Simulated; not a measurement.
# Phonon-limited resistivity of Pd-Re-Pd stack of (100) layers, part 2 of 5

Wanted: the electron–phonon coupling λ, α²F(ω) and the phonon-limited resistivity of Pd-Re-Pd stack of (100) layers, on meshes from cheap to dear.

DFT PBE, scalar-relativistic, plane waves, PAW; PAW set soft_1.

So far: The starting structure; Rough relaxation.

## Step 3: Relaxation

Lattice constant and positions set the bands and the force constants, so the cell is relaxed first.

Input file input.yaml:

```yaml
crystal:
  lattice:
    - [2.738906449, 0.0, 0.0]
    - [0.0, 2.738906449, 0.0]
    - [0.0, 0.0, 31.577680479]
  atoms:
    - { symbol: Pd, position: [0.0, 0.0, 0.1760455356] }
    - { symbol: Re, position: [0.5, 0.5, 0.2357494245] }
    - { symbol: Pd, position: [0.0, 0.0, 0.2954533134] }
  periodic: [true, true, false]
kpoints:
  mp_grid: { grid: [10, 10, 1] }
hamiltonian:
  xc: pbe
  pseudopotentials: { kind: paw, paw: { folder: soft_1 } }
scf:
  occupations: { method: gaussian, width: 0.1 }
output:
  forces: true
  stress: true
  eigenvalues: true
  write_density: true
  write_potential: true
  elf: true
  volumetric_format: npy
relax:
  adjacent_minimum: "off"
  f_tol: 0.005
  max_steps: 80
  cell: { stress_2d_tol: 0.02 }
```

Command:

```
> dft run input.yaml --threads 8 --pin off --max-ram 20480MiB --backend cpu --events-out ev --progress --plain --runs-dir out
```

Numbers of over 12 decimals in the logs are rounded to 6 here.

Output:

```text
[the first part of the log is left out]
  E_vxc        = -637.738442  (∫ρ·V_xc dr)
  E_paw        = -16326.811575  (= ΣΔE_a)
  E_vpaw       = -1005.879315  (= ΣTr[D̂ρ^β])
  E_aug_tail   = 0.000514  (compensation charges beyond the density's cutoff)
  E_ewald      = 87093.477376
  E_smearing   = -0.024320  (= −TS)
  E_closure    = -0.000000  (closes the sum)
  Σ components = -24813.603864   (vs F -24813.603864, Δ=0.00e0)
--- Forces (eV/Å), atoms counted from 1 ---
  atom   1  Pd     0.00000000     0.00000000     0.00022915
  atom   2  Re    -0.00000000    -0.00000000     0.00000000
  atom   3  Pd     0.00000000     0.00000000    -0.00022915
  max |Σ_I F_I| component: 2.71e-20 eV/Å
--- 2D stress c σ (N/m, compression-positive) ---
       -0.003864       0.000000       0.000000
        0.000000      -0.003864       0.000000
        0.000000       0.000000       0.000000
  P = ½ c Tr σ = -0.0039 N/m
--- Band table (eV; the first three rows and the last of 21) ---
[...]
--- Relaxed structure (4 steps of the walk, 4 accepted, 1 SCFs on fresh bases) ---
[...]
cell:  # Å, volume = 239.2390 Å³
    - [2.752491, 0, 0.0]
    - [0, 2.752491, 0.0]
    - [0.0, 0.0, 31.577680479]
  atoms:
    - { symbol: Pd, position: [0, 0, 0.176671] }
    - { symbol: Re, position: [0.5, 0.5, 0.235749] }
    - { symbol: Pd, position: [0, 0, 0.294828] }
```

Run time: 7.2 s. Hardware: 8 threads of Arm Neoverse V2, shared host; peak memory 0.79 GiB; 51 s of CPU time.

Relaxation path:

```
step  energy less that of the first step (eV)  largest force component (eV/Å)  volume (Å³)
   1                                   0.0000                          0.0740       236.88
   2                                  -0.0025                          0.0380       239.14
   3                                  -0.0026                          0.0148       239.41
   4                                  -0.0026                          0.0000       239.24
   5                                  -0.0028                          0.0002       239.24
```

The log counts 1 steps on a newly chosen plane-wave basis, not all of them marked here; energy and pressure can jump at such steps.

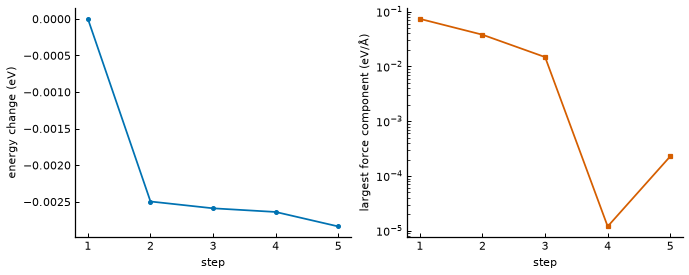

Energy and largest force along the relaxation.

```
cell as run  before  after  change
      a (Å)   2.739  2.752  +0.5 %
      b (Å)   2.739  2.752  +0.5 %
```

The atoms that moved most (Å, along periodic axes as changes of fractional coordinates times the final cell, across vacuum about the mean position):

```
atom     dx     dy      dz  length
 Pd3  0.000  0.000  -0.020   0.020
 Pd1  0.000  0.000   0.020   0.020
```

The relaxed structure:

```xyz
3
Lattice="2.7525 0.0000 0.0000 0.0000 2.7525 0.0000 0.0000 0.0000 31.5777" Properties=species:S:1:pos:R:3
Pd    0.0000    0.0000    5.5789
Re    1.3762    1.3762    7.4444
Pd    0.0000    0.0000    9.3100
```

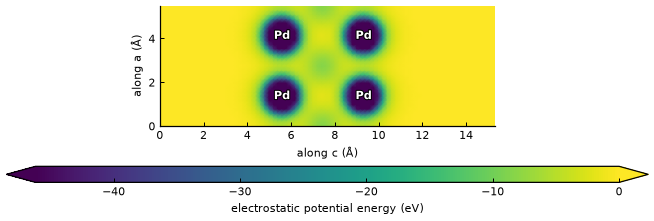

Electrostatic potential energy in the ca plane at fractional y = 0.000, with atoms of Pd within 0.2 Å of it. With pseudopotentials it is smooth inside the atoms' cores, unlike the true potential. The map starts off the cell's origin, so that atoms lie inside it. The far vacuum is left out of the map.

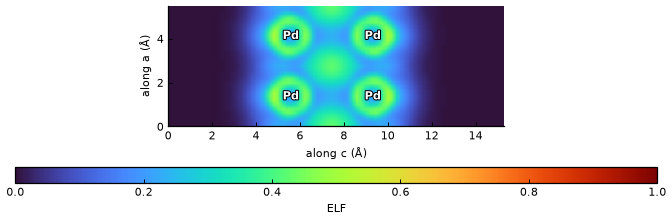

ELF in the ca plane at fractional y = 0.000, with atoms of Pd within 0.2 Å of it. It is the smooth field of the valence electrons, not physical close to the nuclei. The map starts off the cell's origin, so that atoms lie inside it. The far vacuum is left out of the map.

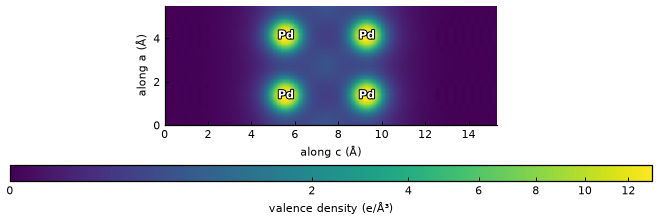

Valence density in the ca plane at fractional y = 0.000, with atoms of Pd within 0.2 Å of it. It is the smooth field of the valence electrons, not physical close to the nuclei. The map starts off the cell's origin, so that atoms lie inside it. The colour scale is stretched toward low values. The far vacuum is left out of the map.

The relaxation ends with a largest force component of 2.3e-4 eV/Å.

## Step 4: Tight relaxation

Phonons are second derivatives about the minimum, so the remaining forces must be small: the thresholds are tightened.

input.yaml, the sections that differ from step 3:

```yaml
crystal:
  lattice:
    - [2.7524905454, 0.0, 0.0]
    - [0.0, 2.7524905454, 0.0]
    - [0.0, 0.0, 31.577680479]
  atoms:
    - { symbol: Pd, position: [0.0, 0.0, 0.1766708722] }
    - { symbol: Re, position: [0.5, 0.5, 0.2357494245] }
    - { symbol: Pd, position: [0.0, 0.0, 0.2948279768] }
  periodic: [true, true, false]
kpoints:
  mp_grid: { grid: [9, 9, 1] }
scf:
  occupations: { method: methfessel_paxton, width: 0.2 }
relax:
  adjacent_minimum: "off"
  f_tol: 0.001
  max_steps: 60
  cell: { stress_2d_tol: 0.002 }
# hamiltonian, output: as in step 3
```

Output:

```text
[the first part of the log is left out]
  E_vxc        = -637.867413  (∫ρ·V_xc dr)
  E_paw        = -16326.841719  (= ΣΔE_a)
  E_vpaw       = -1005.926566  (= ΣTr[D̂ρ^β])
  E_aug_tail   = 0.000505  (compensation charges beyond the density's cutoff)
  E_ewald      = 87743.166663
  E_smearing   = 0.000650  (= −TS)
  E_closure    = -0.000000  (closes the sum)
  Σ components = -24813.662458   (vs F -24813.662458, Δ=0.00e0)
[...]
--- 2D stress c σ (N/m, compression-positive) ---
       -0.000044       0.000000       0.000000
        0.000000      -0.000044       0.000000
        0.000000       0.000000       0.000000
  P = ½ c Tr σ = -0.0000 N/m
--- Band table (eV; the first three rows and the last of 15) ---
[...]
--- Relaxed structure (6 steps of the walk, 6 accepted, 2 SCFs on fresh bases) ---
[...]
cell:  # Å, volume = 236.9570 Å³
    - [2.739332, 0, 0.0]
    - [0, 2.739332, 0.0]
    - [0.0, 0.0, 31.577680479]
  atoms:
    - { symbol: Pd, position: [0, 0, 0.176140] }
    - { symbol: Re, position: [0.5, 0.5, 0.235749] }
    - { symbol: Pd, position: [0, 0, 0.295359] }
```

Run time: 8.3 s. Hardware: 8 threads; peak memory 0.74 GiB; 57 s of CPU time.

Relaxation path:

```
step  energy less that of the first step (eV)  largest force component (eV/Å)  volume (Å³)
   1                                   0.0000                          0.0576       239.24
   2                                  -0.0027                          0.0264       236.83
   3                                  -0.0027                          0.0096       236.87
   4                                  -0.0027                          0.0001       236.96
   5                                  -0.0027                          0.0000       236.95
   6                                  -0.0025                          0.0001       236.95
   7                                  -0.0025                          0.0000       236.96
   8                                  -0.0025                          0.0000       236.96
```

The log counts 2 steps on a newly chosen plane-wave basis, not all of them marked here; energy and pressure can jump at such steps.

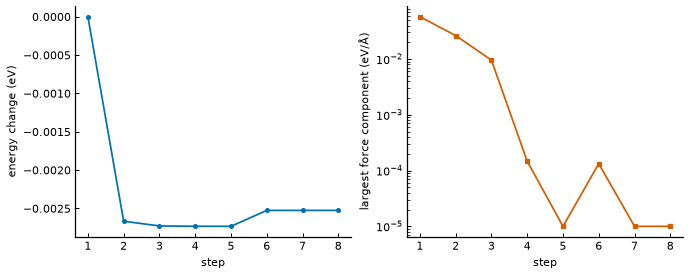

Energy and largest force along the relaxation.

```
cell as run  before  after  change
      a (Å)   2.752  2.739  -0.5 %
      b (Å)   2.752  2.739  -0.5 %
```

The atoms that moved most (Å, along periodic axes as changes of fractional coordinates times the final cell, across vacuum about the mean position):

```
atom     dx     dy      dz  length
 Pd3  0.000  0.000   0.017   0.017
 Pd1  0.000  0.000  -0.017   0.017
```

The relaxed structure:

```xyz
3
Lattice="2.7393 0.0000 0.0000 0.0000 2.7393 0.0000 0.0000 0.0000 31.5777" Properties=species:S:1:pos:R:3
Pd    0.0000    0.0000    5.5621
Re    1.3697    1.3697    7.4444
Pd    0.0000    0.0000    9.3267
```

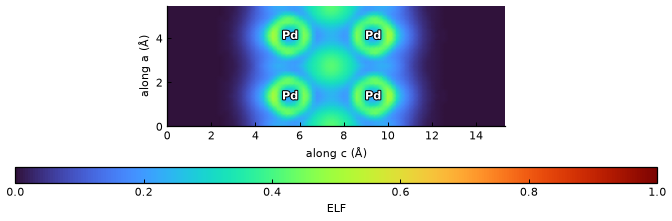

ELF in the ca plane at fractional y = 0.000, with atoms of Pd within 0.2 Å of it. It is the smooth field of the valence electrons, not physical close to the nuclei. The map starts off the cell's origin, so that atoms lie inside it. The far vacuum is left out of the map.

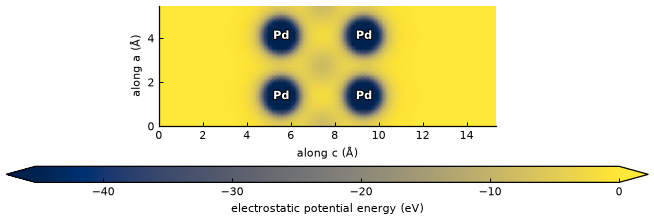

Electrostatic potential energy in the ca plane at fractional y = 0.000, with atoms of Pd within 0.2 Å of it. With pseudopotentials it is smooth inside the atoms' cores, unlike the true potential. The map starts off the cell's origin, so that atoms lie inside it. The far vacuum is left out of the map.

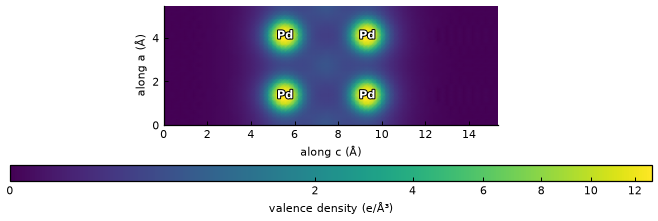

Valence density in the ca plane at fractional y = 0.000, with atoms of Pd within 0.2 Å of it. It is the smooth field of the valence electrons, not physical close to the nuclei. The map starts off the cell's origin, so that atoms lie inside it. The colour scale is stretched toward low values. The far vacuum is left out of the map.

## Step 5: Phonons: q 2×2×1, k 6×6×1

Couplings are defined for a stable lattice alone, so phonons come first.

Input file input.yaml:

```yaml
crystal:
  lattice:
    - [2.7393321626, 0.0, 0.0]
    - [0.0, 2.7393321626, 0.0]
    - [0.0, 0.0, 31.577680479]
  atoms:
    - { symbol: Pd, position: [0.0, 0.0, 0.1761399981] }
    - { symbol: Re, position: [0.5, 0.5, 0.2357494245] }
    - { symbol: Pd, position: [0.0, 0.0, 0.2953588509] }
  periodic: [true, true, false]
kpoints:
  mp_grid: { grid: [6, 6, 1] }
hamiltonian:
  xc: pbe
  pseudopotentials: { kind: paw, paw: { folder: soft_1 } }
scf:
  occupations: { method: methfessel_paxton, width: 0.2 }
output:
  eigenvalues: true
phonons:
  method: dfpt
  qmesh: [2, 2, 1]
  temperatures: { t_max: 1000, t_step: 50 }
  qpath:
    path: [[0.0, 0.0, 0.0], [0.0, 0.5, 0.0], [0.5, 0.5, 0.0], [0.0, 0.0, 0.0]]
    npoints: 10
```

Output:

```text
Warning: crystal.symmetry: narrowed to the stabiliser of the run's FFT grids — unitary ops 16 → 8. A phonons.method: dfpt run fills in the rows of the dynamical matrix that it does not solve by its symmetry operations, which is exact only for operations that map its FFT grids onto themselves: filled in by any other, the frequencies could depend on the order in which like atoms are typed, or, by more than the grids' own error, on where the crystal sits among the grids' points. Excluded: 8 operations. The run can therefore solve more perturbations, solve them on more k-points, or both, and cost more. [rest of the remark cut]
[...]
Crystal: 3 atoms, lattice volume = 236.957 Å³
Basis set: ecut = 420 eV, 4733 PW (Γ), exchange–correlation on 40×40×432 points (8 copies of the dense FFT grid, shifted against one another)
Bands: 31, of which v1, the nominal top of the filled ones, is band 26 counted from 1 (25 counted from 0)
Symmetry: 16 space group operations
k-points: 10 of 36 (irreducible under 8 space group operations)
[...]
SCF iter   1: F=—  HF=-24820.846176 eV  |F-HF|=—  |Δ(HF+E_count)|=         —  Δρ=1.19e-1  dr2=8.22e1  ethr=3.10e-3  ⟨swp⟩=17.1  Hψ=5450  notcnv=0  defer=3
automatic band count: the SCF goes on with 36 bands, as 31 were too few: they end inside the smearing window of the response
[...]
SCF iter   2: F=—  HF=-24815.391710 eV  |F-HF|=—  |Δ(HF+E_count)|=    5.45e0  S|Δr|=    0.00e0  Δρ=6.13e-2  dr2=8.79e0  ethr=3.10e-3  ⟨swp⟩=4.2  Hψ=1075  notcnv=0  defer=29
[...]
SCF iter  16: F=-24813.580268 eV  HF=-24813.580268 eV  |F-HF|=1.89e-10  |Δ(HF+E_count)|=   1.14e-9  S|Δr|=    0.00e0  Δρ=3.04e-8  dr2=1.74e-12  ethr=1.00e-12  ⟨swp⟩=25.4  Hψ=3097  notcnv=0
SCF 1 converged in 16 iterations: F = -24813.580268 eV  dr2 = 1.74e-12
[...]
phonons: the bands overlap, so this run is a metal and interpolates without the dipole-dipole term. If the crystal is really an insulator or semiconductor, its LO-TO splitting is missing
NSCF: frozen V_eff on 10 k-points
[...]
DFPT response loops at q = (0, 0, 0) (fractional): preconditioner auto → none (partly filled bands, converged f_vac=0.760); β = 0.50; Broyden in place of MSR1
[...]
SCF converged after 16 iterations
Stability not checked: this state was not tested for a lower state beside it, because cold or Methfessel-Paxton smearing, or corrected tetrahedra, fill the levels in a way that the test cannot read (fill_not_monotonic; see scf.lower_state_search)
Free energy (F): -24813.580268 eV
[...]
Internal energy: -24813.569288 eV  (E = F + TS)
E sigma→0 (E₀):  -24813.577523 eV
Entropy (-TS):   -0.010980 eV (-3.660 meV/atom)
Fermi energy:    -4.495591 eV
[...]
--- Band table (eV; the first three rows and the last of 10) ---
  k-point 0: bands = [... 22 lower, -6.4862, -5.8552, -5.7485, -5.6228, -4.0584, -3.0581, -3.0581, -2.6479, ... 6 higher]
  k-point 1: bands = [... 22 lower, -6.6504, -6.0321, -6.0195, -5.6538, -4.4951, -3.1492, -2.9091, -2.8615, ... 6 higher]
  k-point 2: bands = [... 22 lower, -6.5734, -6.4737, -6.3371, -4.4115, -4.3714, -3.6267, -2.8130, -1.3806, ... 6 higher]
  k-point 9: bands = [... 22 lower, -4.7630, -4.6210, -4.6188, -2.9688, -0.4061, -0.4061, -0.3574, 4.0883, ... 6 higher]
  ° read free of the cell's end (the report's vacuum.weakly_bound_levels)
--- Phonons (Γ-DFPT): 6 representative perturbations + reference (Σ response iterations 30) ---
  ASR residual: 7.675e-5 → 0.000e0 eV/Å²; symmetrization residual: 3.546e-5 eV/Å²
  The last average, over the group as it would stand without the narrowing to the FFT grids, took up to 1.482e-5 eV/Å² of the zone centre's force constants
  ASR residual per site (eV/Å²): 1.60e-5 7.68e-5 4.89e-5
  Γ frequencies (cm⁻¹): 0.00 0.00 0.00 106.81 106.81 142.63 142.63 148.94 167.07
--- Phonons (arbitrary-q DFPT): 3 irreducible q on the 2×2×1 mesh ---
  q = [0.0000, 0.0000, 0.0000] (star 1, of the zone-centre solve; hermiticity 6.96e-6, symmetrization 1.11e-12, taken by the last average 1.45e-6): -0.00 -0.00 0.00 106.81 106.81 142.63 142.63 148.94 167.07
  q = [0.0000, -0.5000, 0.0000] (star 2, 9 solved perturbations on 16 of 36 k-point pairs; hermiticity 1.23e-5, symmetrization 1.43e-8, taken by the last average 2.32e-6): -94.50 -28.54 42.00 85.30 98.06 142.39 143.07 192.10 193.29
  q = [-0.5000, -0.5000, 0.0000] (star 1, 6 solved perturbations in 78 linear systems a pass and spin channel, the states on 16 of 36 k-point pairs; hermiticity 1.34e-6, symmetrization 6.30e-9, taken by the last average 1.19e-6): -97.84 -57.73 -57.73 131.81 136.65 200.65 200.65 202.88 202.88
  sum rule: each row above includes the acoustic sum rule's correction from the zone centre's row sums; it moved no ω² by more than (0.35 cm⁻¹)²
  mesh force constants: q→R imaginary residual 1.47e-17; ASR residual 7.675e-5 → 0.000e0 eV/Å²; symmetrization residual 7.105e-15 eV/Å²
  interpolated dispersion: 31 rows × 9 modes
  density of states and harmonic sums: on the 22×22×1 q-mesh, interpolated from the force constants of a 2×2×1 supercell (no non-analytic term)
  largest difference from the sums on the solved wave vectors: F 1.46e-1 eV, S 1.84e-4 and C_V 3.87e-5 eV/K
  zero-point energy: 0.057862 eV/cell   skipped modes (ω ≤ 0): 160, of them read as no rigid motion or as one in doubt: 157 (2.048e0 modes/cell left out, lowest -97.84 cm⁻¹)   left out of the sums: 2.28e-1 of the cell's modes: C_V's classical limit lies that fraction below 3 k_B per atom; for a crystal, a wire or a layer, F and S can be off by more, and a phonons.interpolated_qmesh denser along its periods is the remedy for the sampling
```

Run time: 38 s. Hardware: 8 threads; peak memory 1.2 GiB.

The column dr2 measures how far the density is from self-consistency, as an energy; F and HF (Harris–Foulkes) agree once it is small.

This step gave:

* share of imaginary modes in the plain interpolation between solved wavevectors: 0.2278
* highest frequency, solved or plainly interpolated: 202.9 cm⁻¹

Solved on the 2×2×1 mesh alone; all other wavevectors are interpolated. Phonon branches along the path, in cm⁻¹:

```
point  branch 1  branch 2  branch 3  branch 4  branch 5  branch 6  branch 7  branch 8  branch 9
    Γ         0         0         0       107       107       143       143       149       167
    X       -94       -28        42        85        98       142       143       192       193
    M       -98       -58       -58       132       137       201       201       203       203
    Γ         0         0         0       107       107       143       143       149       167
```

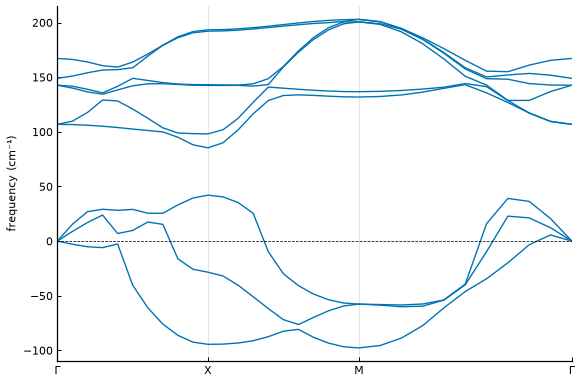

Phonon branches along the path.

Lowest modes at the softest wavevector of the mesh. Modes at q = (0.500, 0.500, 0.000), with each element's share of the kinetic energy (negative means imaginary):

```
mode  frequency (cm⁻¹)  Pd %  Re %
   1             -97.8     0   100
   2             -57.7     7    93
   3             -57.7     7    93
   4             131.8   100     0
   5             136.7   100     0
   6             200.6    93     7
```

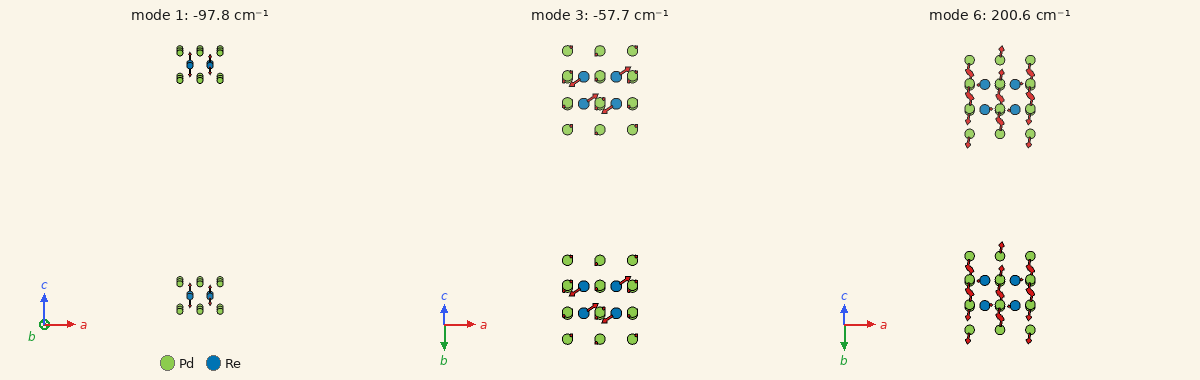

Displacement patterns of modes 1, 3 and 6 at q = (0.500, 0.500, 0.000); arrows are exaggerated. 2×2×2 cells are drawn. Some periodic images of atoms are drawn too.

Among the solved wavevectors the lowest mode, translations apart, is -97.8 cm⁻¹, imaginary.

(Continued in part 3 of 5.)

[Logs are printed without paths, hosts, clocks, repeated set-up lines and the standing remarks that a program may print on its own settings, such as how far it seeks lower states.]

[Hosts, paths, dates, database ids (printed as entryN), source tags and the programs' standing remarks are cut or masked in the printed files.]
